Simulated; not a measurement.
## Run report: SiH5SF, nudged elastic band

The run: nudged elastic band of SiH5SF. Method and program: RKS PBE0-D4/6-31G*.

One setting was made poor on purpose. It belongs to a series of runs on one base structure; here: band between the two ends. Figures and captions count atoms from 1; the log counts them from 0 in places.

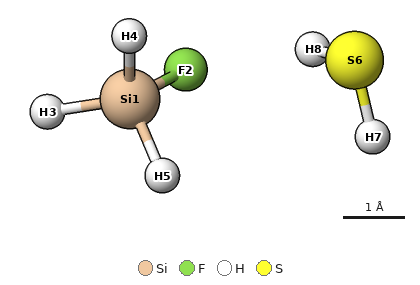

Fig. 1: The starting structure (ball-and-stick view, seen at a tilt; atoms are numbered from 1 in the order of the input). Bond lengths as drawn: F–Si 1.62 Å, H–S 1.35 Å and H–Si 1.48 to 1.49 Å.

Input:
```yaml
crystal:
  periodic: [false, false, false]
  atoms:
    - { symbol: Si, position_ang: [0.418355, 0.065293, -0.165724] }
    - { symbol: F, position_ang: [0.171482, -0.164837, 1.417257] }
    - { symbol: H, position_ang: [1.881273, -0.014316, -0.418649] }
    - { symbol: H, position_ang: [-0.090456, 1.4048, -0.551427] }
    - { symbol: H, position_ang: [-0.281515, -1.002674, -0.9245] }
    - { symbol: S, position_ang: [-3.248674, 0.091419, 1.077889] }
    - { symbol: H, position_ang: [-3.338395, -1.238796, 0.89438] }
    - { symbol: H, position_ang: [-2.09987, -0.013691, 1.771274] }
basis:
  gaussian: { orbitals: "6-31G*" }
hamiltonian:
  xc: pbe0
  dispersion: d4
neb:
  order_check: false
  images: 9
  f_tol: 0.05
  max_iterations: 60
  spring: 0.1
  final_atoms:
    - { symbol: Si, position_ang: [-0.40953156, -0.08265288, -0.52996405] }
    - { symbol: F, position_ang: [-0.2876769, 0.65714167, 2.63503143] }
    - { symbol: H, position_ang: [0.57888455, -0.92868093, 0.18065383] }
    - { symbol: H, position_ang: [-0.04940736, 1.35190243, -0.47377211] }
    - { symbol: H, position_ang: [-0.53236773, -0.53809893, -1.94073305] }
    - { symbol: S, position_ang: [-2.34595888, -0.18944696, 0.440089] }
    - { symbol: H, position_ang: [-2.41887683, -1.5328272, 0.49761551] }
    - { symbol: H, position_ang: [-1.12286529, 0.38986081, 2.29157943] }
  initial_path:
    images:
      - { positions_ang: [[0.418355, 0.065293, -0.165724], [0.171482, -0.164837, 1.417257], [1.881273, -0.014316, -0.418649], [-0.090456, 1.4048, -0.551427], [-0.281515, -1.002674, -0.9245], [-3.248674, 0.091419, 1.077889], [-3.338395, -1.238796, 0.89438], [-2.09987, -0.013691, 1.771274]] }
      - { positions_ang: [[0.33402749, 0.05409721, -0.13342], [0.13899831, -0.13341018, 1.52094202], [1.77909047, -0.00675687, -0.43472932], [-0.2128741, 1.36383136, -0.53624914], [-0.36232081, -1.03867719, -0.83890936], [-3.06548706, 0.07027962, 1.01954321], [-3.28813944, -1.16813846, 0.71375842], [-1.91109485, -0.01402748, 1.78956418]] }
      - { positions_ang: [[0.24969998, 0.04290142, -0.101116], [0.10651461, -0.10198336, 1.62462704], [1.67690794, 0.00080225, -0.45080964], [-0.3352922, 1.32286271, -0.52107129], [-0.44312662, -1.07468037, -0.75331873], [-2.88230013, 0.04914023, 0.96119742], [-3.23788387, -1.09748093, 0.53313684], [-1.72231971, -0.01436396, 1.80785436]] }
      - { positions_ang: [[0.16537247, 0.03170563, -0.06881199], [0.07403092, -0.07055654, 1.72831205], [1.57472541, 0.00836138, -0.46688996], [-0.4577103, 1.28189407, -0.50589343], [-0.52393243, -1.11068356, -0.66772809], [-2.69911319, 0.02800085, 0.90285163], [-3.18762831, -1.02682339, 0.35251526], [-1.53354456, -0.01470043, 1.82614454]] }
      - { positions_ang: [[0.08104496, 0.02050983, -0.03650799], [0.04154722, -0.03912972, 1.83199707], [1.47254289, 0.0159205, -0.48297028], [-0.5801284, 1.24092543, -0.49071558], [-0.60473824, -1.14668675, -0.58213746], [-2.51592626, 0.00686146, 0.84450584], [-3.13737275, -0.95616585, 0.17189368], [-1.34476941, -0.01503691, 1.84443472]] }
      - { positions_ang: [[-0.00328255, 0.00931404, -0.00420399], [0.00906353, -0.0077029, 1.93568209], [1.37036036, 0.02347963, -0.4990506], [-0.7025465, 1.19995678, -0.47553772], [-0.68554405, -1.18268993, -0.49654682], [-2.33273932, -0.01427792, 0.78616005], [-3.08711718, -0.88550832, -0.0087279], [-1.15599427, -0.01537339, 1.8627249]] }
      - { positions_ang: [[-0.08453235, -0.00907934, -0.109356], [-0.05028456, 0.12526602, 2.07555196], [1.2120652, -0.16695248, -0.36310971], [-0.57191868, 1.23034591, -0.4751846], [-0.65490879, -1.05377173, -0.78538407], [-2.33538324, -0.04931173, 0.71694584], [-2.95346911, -1.01497209, 0.09254078], [-1.14936847, 0.06567345, 1.94849581]] }
      - { positions_ang: [[-0.16578216, -0.02747273, -0.21450801], [-0.10963264, 0.25823493, 2.21542183], [1.05377003, -0.3573846, -0.22716883], [-0.44129085, 1.26073504, -0.47483148], [-0.62427352, -0.92485353, -1.07422132], [-2.33802715, -0.08434554, 0.64773163], [-2.81982104, -1.14443587, 0.19380946], [-1.14274268, 0.14672029, 2.03426671]] }
      - { positions_ang: [[-0.24703196, -0.04586611, -0.31966003], [-0.16898073, 0.39120384, 2.3552917], [0.89547487, -0.54781671, -0.09122794], [-0.31066302, 1.29112417, -0.47447835], [-0.59363826, -0.79593533, -1.36305856], [-2.34067106, -0.11937934, 0.57851742], [-2.68617297, -1.27389965, 0.29507815], [-1.13611688, 0.22776713, 2.12003762]] }
      - { positions_ang: [[-0.32828176, -0.0642595, -0.42481204], [-0.22832881, 0.52417275, 2.49516156], [0.73717971, -0.73824882, 0.04471295], [-0.18003519, 1.3215133, -0.47412523], [-0.563003, -0.66701713, -1.65189581], [-2.34331497, -0.15441315, 0.50930321], [-2.5525249, -1.40336342, 0.39634683], [-1.12949108, 0.30881397, 2.20580853]] }
      - { positions_ang: [[-0.40953156, -0.08265288, -0.52996405], [-0.2876769, 0.65714167, 2.63503143], [0.57888455, -0.92868093, 0.18065383], [-0.04940736, 1.35190243, -0.47377211], [-0.53236773, -0.53809893, -1.94073305], [-2.34595888, -0.18944696, 0.440089], [-2.41887683, -1.5328272, 0.49761551], [-1.12286529, 0.38986081, 2.29157943]] }
```

Machine: 1 thread of Arm Neoverse V1, 24 GiB of memory available, shared host.

Launched with:
```bash
dft run input.yaml --threads 1 --pin off --max-ram 2048MiB --backend cpu --events-out ev --progress --plain --runs-dir out
```

What the program printed:
```
Engine: dft, aarch64-unknown-linux-gnu
Functional definition: PBE0
  parameter a = 0.25
  parameter kappa = 0.804
  parameter beta = 0.06672455060314922
  exchange = (1 - a)*pbe_x(kappa = kappa, mu = beta*pi^2/3) + a*exact_x
  correlation = pbe_c(beta = beta)
657 factors; integrals over basis functions are off by at most 7.6e-4 eV
mean field evaluation 1: about -21500.0342 eV, gradient 2.8e1 eV
mean field evaluation 2: about -21499.1035 eV, gradient 3.8e1 eV
mean field evaluation 4: about -21501.3133 eV, gradient 7.0e-1 eV
mean field evaluation 8: about -21501.3263 eV, gradient 2.6e-3 eV
mean field -21501.32625655 eV, -790.1591658060 hartree, gradient 2.2e-5 eV, S^2 0.000000; 0 other end points of the search recorded, 0 dependent functions left out
the calculation of the forces begins
reference -21501.32628347 eV, -790.1591667951 hartree; 22, 22 occupied and 41, 41 virtual orbitals, 657 factors
657 factors; integrals over basis functions are off by at most 7.5e-4 eV
mean field evaluation 16: about -21500.6014 eV, gradient 1.7e0 eV
mean field -21500.62302938 eV, -790.1333226841 hartree, gradient 6.5e-6 eV, S^2 0.000000; 0 other end points of the search recorded, 0 dependent functions left out
[... from here on the field's lines of each further geometry are left out, up to the last ...]
NEB iter   1: max|band force component| = 7.005e0 eV/Å  barrier→ = 3.6176 eV  barrier← = 2.9310 eV  Δτ_max = 0.2000 Å  (260 SCF iters)
NEB iter   2: max|band force component| = 2.743e0 eV/Å  barrier→ = 2.4413 eV  barrier← = 1.7548 eV  Δτ_max = 0.2000 Å  (243 SCF iters)
NEB iter   3: max|band force component| = 2.219e0 eV/Å  barrier→ = 1.8785 eV  barrier← = 1.1919 eV  Δτ_max = 0.2000 Å  (240 SCF iters)
NEB iter   4: max|band force component| = 2.314e0 eV/Å  barrier→ = 1.7553 eV  barrier← = 1.0687 eV  Δτ_max = 0.1979 Å  (241 SCF iters)
NEB iter   5: max|band force component| = 1.485e0 eV/Å  barrier→ = 1.7071 eV  barrier← = 1.0205 eV  Δτ_max = 0.2000 Å  (233 SCF iters)
NEB iter   6: max|band force component| = 7.799e-1 eV/Å  barrier→ = 1.6865 eV  barrier← = 0.9999 eV  Δτ_max = 0.2000 Å  (234 SCF iters)
NEB iter   7: max|band force component| = 6.672e-1 eV/Å  barrier→ = 1.7238 eV  barrier← = 1.0372 eV  Δτ_max = 0.2000 Å  (237 SCF iters)
NEB iter   8: max|band force component| = 5.490e-1 eV/Å  barrier→ = 1.7527 eV  barrier← = 1.0661 eV  Δτ_max = 0.2000 Å  (236 SCF iters)
NEB iter   9: max|band force component| = 5.517e-1 eV/Å  barrier→ = 1.7293 eV  barrier← = 1.0427 eV  Δτ_max = 0.1007 Å  (235 SCF iters)
NEB iter  10: max|band force component| = 8.029e-1 eV/Å  barrier→ = 1.6679 eV  barrier← = 0.9814 eV  CI = image 6  Δτ_max = 0.1002 Å  (237 SCF iters)
NEB iter  11: max|band force component| = 7.659e-1 eV/Å  barrier→ = 1.7308 eV  barrier← = 1.0442 eV  CI = image 6  Δτ_max = 0.2000 Å  (241 SCF iters)
NEB iter  12: max|band force component| = 8.434e-1 eV/Å  barrier→ = 1.8170 eV  barrier← = 1.1304 eV  CI = image 6  Δτ_max = 0.1015 Å  (237 SCF iters)
NEB iter  13: max|band force component| = 6.576e-1 eV/Å  barrier→ = 1.7789 eV  barrier← = 1.0923 eV  CI = image 6  Δτ_max = 0.0476 Å  (237 SCF iters)
NEB iter  14: max|band force component| = 3.311e-1 eV/Å  barrier→ = 1.7678 eV  barrier← = 1.0813 eV  CI = image 6  Δτ_max = 0.0302 Å  (238 SCF iters)
NEB iter  15: max|band force component| = 1.938e-1 eV/Å  barrier→ = 1.7600 eV  barrier← = 1.0734 eV  CI = image 6  Δτ_max = 0.0806 Å  (231 SCF iters)
NEB iter  16: max|band force component| = 1.284e-1 eV/Å  barrier→ = 1.7551 eV  barrier← = 1.0685 eV  CI = image 6  Δτ_max = 0.0459 Å  (229 SCF iters)
NEB iter  17: max|band force component| = 5.873e-2 eV/Å  barrier→ = 1.7506 eV  barrier← = 1.0640 eV  CI = image 6  Δτ_max = 0.0281 Å  (237 SCF iters)
NEB iter  18: max|band force component| = 4.875e-2 eV/Å  barrier→ = 1.7487 eV  barrier← = 1.0621 eV  CI = image 6  Δτ_max = 0.0255 Å  (226 SCF iters)
NEB iter  19: max|band force component| = 1.028e-1 eV/Å  barrier→ = 1.7469 eV  barrier← = 1.0603 eV  CI = image 6  Δτ_max = 0.0128 Å  (29 SCF iters)
NEB iter  20: max|band force component| = 1.022e-1 eV/Å  barrier→ = 1.7459 eV  barrier← = 1.0593 eV  CI = image 6  Δτ_max = 0.0256 Å  (193 SCF iters)
NEB iter  21: max|band force component| = 8.808e-2 eV/Å  barrier→ = 1.7447 eV  barrier← = 1.0582 eV  CI = image 6  Δτ_max = 0.0314 Å  (225 SCF iters)
NEB iter  22: max|band force component| = 4.066e-2 eV/Å  barrier→ = 1.7438 eV  barrier← = 1.0572 eV  CI = image 6  Δτ_max = 0.0179 Å  (222 SCF iters)
NEB iter  23: max|band force component| = 9.284e-2 eV/Å  barrier→ = 1.7431 eV  barrier← = 1.0565 eV  CI = image 6  Δτ_max = 0.0346 Å  (23 SCF iters)
NEB iter  24: max|band force component| = 2.737e-2 eV/Å  barrier→ = 1.7426 eV  barrier← = 1.0560 eV  CI = image 6  Δτ_max = 0.0213 Å  (232 SCF iters)
NEB iter  25: max|band force component| = 7.792e-2 eV/Å  barrier→ = 1.7421 eV  barrier← = 1.0556 eV  CI = image 6  Δτ_max = 0.0362 Å  (23 SCF iters)
the calculation of the forces begins
reference -21500.59557230 eV, -790.1323136548 hartree; 22, 22 occupied and 41, 41 virtual orbitals, 657 factors
657 factors; integrals over basis functions are off by at most 7.5e-4 eV
mean field -21499.56090303 eV, -790.0942902607 hartree, gradient 8.4e-6 eV, S^2 0.000000; 1 other end points of the search recorded, 0 dependent functions left out
the calculation of the forces begins
reference -21499.56092758 eV, -790.0942911628 hartree; 22, 22 occupied and 41, 41 virtual orbitals, 657 factors
NEB iter  26: max|band force component| = 4.624e-2 eV/Å  barrier→ = 1.7422 eV  barrier← = 1.0556 eV  CI = image 6  Δτ_max = 0.0000 Å  (455 SCF iters)
```

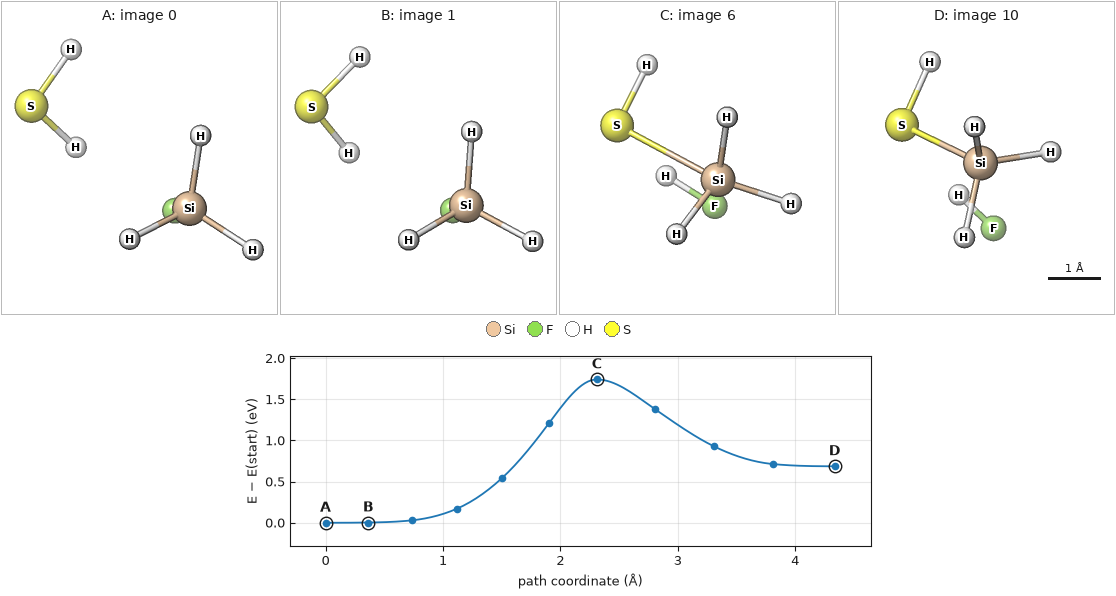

Fig. 2: Images of the last band (counted from 0; ball-and-stick, seen at a tilt) above the energy along the path; the line is a cubic interpolation that uses the forces. The highest image is number 6, 1.742 eV above the start and 1.056 eV above the end (the climbing image); the end lies 0.687 eV above the start. The path is 4.34 Å long. The band converged in 26 iterations.

```
Total energy: -21499.68034789 eV, -790.0986797782 hartree
Atom 0 at    -0.223967     0.021849    -0.146757 Å, force    -0.009221     0.045726     0.000306 eV/Å
Atom 1 at    -0.175703     0.122955     1.794810 Å, force     0.005115    -0.011071     0.001015 eV/Å
Atom 2 at     1.200014    -0.383195     0.050151 Å, force    -0.006320    -0.001648    -0.002014 eV/Å
Atom 3 at    -0.280007     1.441515    -0.561657 Å, force     0.018755    -0.000539    -0.011541 eV/Å
Atom 4 at    -0.636737    -0.903864    -1.244425 Å, force     0.003501    -0.006952     0.005921 eV/Å
Atom 5 at    -2.512423     0.019917     0.676481 Å, force     0.007916    -0.021748    -0.014817 eV/Å
Atom 6 at    -2.672674    -1.316096     0.721175 Å, force    -0.020570    -0.000189     0.014078 eV/Å
Atom 7 at    -1.286302     0.124117     1.810721 Å, force     0.000823    -0.003579     0.007052 eV/Å
Dipole moment:    -0.005301    -0.212824     0.054019 e Å
this run last wrote the band of iteration 26 to [file]; this run last wrote the band within `neb.f_tol` of iteration 24 to [file]
```

The last band as extended XYZ (Å, eV, eV/Å):
```
8
Properties=species:S:1:pos:R:3:forces:R:3 image=0 energy=-21501.42254
Si    0.4184    0.0653   -0.1657   -0.0057  -0.0060   0.0151
F     0.1715   -0.1648    1.4173    0.0031   0.0033  -0.0172
H     1.8813   -0.0143   -0.4186   -0.0014  -0.0009   0.0013
H    -0.0905    1.4048   -0.5514   -0.0010  -0.0022   0.0001
H    -0.2815   -1.0027   -0.9245    0.0038   0.0057   0.0002
S    -3.2487    0.0914    1.0779    0.0192  -0.0216   0.0078
H    -3.3384   -1.2388    0.8944    0.0011   0.0202   0.0041
H    -2.0999   -0.0137    1.7713   -0.0191   0.0015  -0.0114
8
Properties=species:S:1:pos:R:3:forces:R:3 image=1 energy=-21501.41942
Si    0.3657    0.0599   -0.1489    0.0041   0.0007  -0.0019
F     0.1493   -0.1594    1.4392    0.0050  -0.0013  -0.0015
H     1.8148   -0.1027   -0.4383    0.0058   0.0049  -0.0022
H    -0.0778    1.4260   -0.5214    0.0016  -0.0009  -0.0016
H    -0.4096   -0.9656   -0.8923    0.0080  -0.0027  -0.0014
S    -3.2216    0.0488    1.0385   -0.0070   0.0012   0.0042
H    -3.0769   -1.2668    0.7981   -0.0131   0.0009   0.0032
H    -2.1317    0.0871    1.8256   -0.0045  -0.0027   0.0012
8
Properties=species:S:1:pos:R:3:forces:R:3 image=2 energy=-21501.39282
Si    0.2736    0.0601   -0.1228    0.0525   0.0026  -0.0071
F     0.0874   -0.1442    1.4734    0.0303  -0.0226  -0.0177
H     1.7111   -0.1735   -0.4106    0.0494   0.0337  -0.0525
H    -0.1228    1.4407   -0.4946    0.0277  -0.0067   0.0008
H    -0.5437   -0.9338   -0.8638    0.0314  -0.0174   0.0237
S    -3.0967    0.0273    0.9760   -0.0807  -0.0066   0.0344
H    -2.8519   -1.2734    0.7340   -0.0451   0.0056   0.0032
H    -2.0449    0.1242    1.8089   -0.0655   0.0113   0.0153
8
Properties=species:S:1:pos:R:3:forces:R:3 image=3 energy=-21501.25354
Si    0.1638    0.0688   -0.1072    0.2106   0.0084  -0.0306
F     0.0145   -0.0823    1.5069    0.0664  -0.1137  -0.0836
H     1.5943   -0.2439   -0.3028    0.2214   0.1161  -0.2225
H    -0.1964    1.4492   -0.5146    0.0921  -0.0127   0.0140
H    -0.6236   -0.9082   -0.9054    0.0361  -0.0444   0.1861
S    -2.9110    0.0330    0.9041   -0.2906  -0.0129   0.1035
H    -2.7415   -1.2923    0.7415   -0.0832   0.0154   0.0002
H    -1.8879    0.1030    1.7780   -0.2529   0.0438   0.0330
8
Properties=species:S:1:pos:R:3:forces:R:3 image=4 energy=-21500.87646
Si    0.0370    0.0674   -0.0945    0.4864   0.0638  -0.0145
F    -0.0277    0.0128    1.5569    0.1663  -0.2346  -0.2910
H     1.4561   -0.3060   -0.1649    0.4903   0.1428  -0.4097
H    -0.2667    1.4446   -0.5500    0.1013  -0.0025   0.0214
H    -0.6442   -0.9039   -1.0068   -0.0110  -0.0352   0.4508
S    -2.7315    0.0323    0.8389   -0.5159   0.0273   0.1848
H    -2.6798   -1.3110    0.7648   -0.0755   0.0360   0.0420
H    -1.7310    0.0910    1.7561   -0.6420   0.0024   0.0163
8
Properties=species:S:1:pos:R:3:forces:R:3 image=5 energy=-21500.21121
Si   -0.1062    0.0479   -0.0940    0.6106   0.1380   0.2844
F    -0.0782    0.1012    1.6431    0.4502  -0.2414  -0.7152
H     1.3091   -0.3468   -0.0391    0.5533   0.0550  -0.3886
H    -0.3017    1.4345   -0.5776    0.0411  -0.0095   0.0243
H    -0.6413   -0.9136   -1.1300   -0.0353   0.0359   0.5414
S    -2.5779    0.0217    0.7786   -0.3410   0.0991   0.4334
H    -2.6537   -1.3235    0.7707   -0.0082   0.0681   0.1243
H    -1.5379    0.1058    1.7489   -1.2707  -0.1452  -0.3039
8
Properties=species:S:1:pos:R:3:forces:R:3 image=6 energy=-21499.68032
Si   -0.2240    0.0218   -0.1468   -0.0092   0.0457   0.0003
F    -0.1757    0.1230    1.7948    0.0051  -0.0111   0.0010
H     1.2000   -0.3832    0.0502   -0.0063  -0.0016  -0.0020
H    -0.2800    1.4415   -0.5617    0.0188  -0.0005  -0.0115
H    -0.6367   -0.9039   -1.2444    0.0035  -0.0070   0.0059
S    -2.5124    0.0199    0.6765    0.0079  -0.0217  -0.0148
H    -2.6727   -1.3161    0.7212   -0.0206  -0.0002   0.0141
H    -1.2863    0.1241    1.8107    0.0008  -0.0036   0.0071
8
Properties=species:S:1:pos:R:3:forces:R:3 image=7 energy=-21500.04265
Si   -0.3233    0.0036   -0.2710   -0.2092  -0.0404  -0.2727
F    -0.1819    0.1711    2.0524    0.0247   0.1749   0.5046
H     1.0387   -0.4587    0.1351   -0.3330  -0.1206   0.1595
H    -0.2550    1.4533   -0.5682   -0.0004  -0.0061  -0.0919
H    -0.6206   -0.8436   -1.4474    0.0180   0.0539  -0.3784
S    -2.4325   -0.0095    0.5703    0.1687  -0.0865  -0.2019
H    -2.6591   -1.3338    0.6360    0.0593  -0.0620  -0.0831
H    -1.1543    0.1448    1.9933    0.2719   0.0868   0.3640
8
Properties=species:S:1:pos:R:3:forces:R:3 image=8 energy=-21500.49175
Si   -0.3790   -0.0171   -0.4030   -0.0822  -0.0210  -0.1969
F    -0.1730    0.2631    2.3280    0.0402   0.1496   0.3854
H     0.8434   -0.5563    0.2440   -0.2818  -0.1229   0.1058
H    -0.2186    1.4392   -0.6250    0.0124  -0.0150  -0.0980
H    -0.5757   -0.7947   -1.6459    0.0226   0.0720  -0.2875
S    -2.3751   -0.0365    0.5151    0.0837  -0.0562  -0.0558
H    -2.6094   -1.3605    0.5540    0.0899  -0.0558  -0.0643
H    -1.1005    0.1899    2.1333    0.1153   0.0493   0.2114
8
Properties=species:S:1:pos:R:3:forces:R:3 image=9 energy=-21500.70936
Si   -0.4171   -0.0365   -0.5119   -0.0121  -0.0061  -0.0515
F    -0.1981    0.4012    2.6048    0.0103   0.0527   0.0791
H     0.6584   -0.6904    0.2689   -0.0636  -0.0461   0.0010
H    -0.1664    1.4165   -0.6565    0.0161  -0.0107  -0.0093
H    -0.5431   -0.7026   -1.8335    0.0094   0.0334  -0.0595
S    -2.3508   -0.0940    0.4713    0.0011  -0.0165  -0.0100
H    -2.5042   -1.4313    0.4933    0.0360  -0.0156  -0.0015
H    -1.0666    0.2644    2.2642    0.0027   0.0089   0.0518
8
Properties=species:S:1:pos:R:3:forces:R:3 image=10 energy=-21500.73597
Si   -0.4095   -0.0827   -0.5300   -0.0170   0.0020  -0.0065
F    -0.2877    0.6571    2.6350   -0.0157  -0.0078   0.0029
H     0.5789   -0.9287    0.1807   -0.0091  -0.0050   0.0052
H    -0.0494    1.3519   -0.4738   -0.0020  -0.0005  -0.0112
H    -0.5324   -0.5381   -1.9407    0.0092   0.0062   0.0050
S    -2.3460   -0.1894    0.4401    0.0151  -0.0005   0.0010
H    -2.4189   -1.5328    0.4976    0.0024  -0.0014   0.0002
H    -1.1229    0.3899    2.2916    0.0171   0.0070   0.0034
```

Results in brief:

```csv
quantity,value
outcome,converged
"highest image above the start",1.742 eV
"highest image above the end",1.056 eV
wall time,8.2 min
peak memory,0.12 GiB
```

Notes:

A deliberately poor setting: spring. Whether the highest image is a saddle point, and of what order, was not checked.
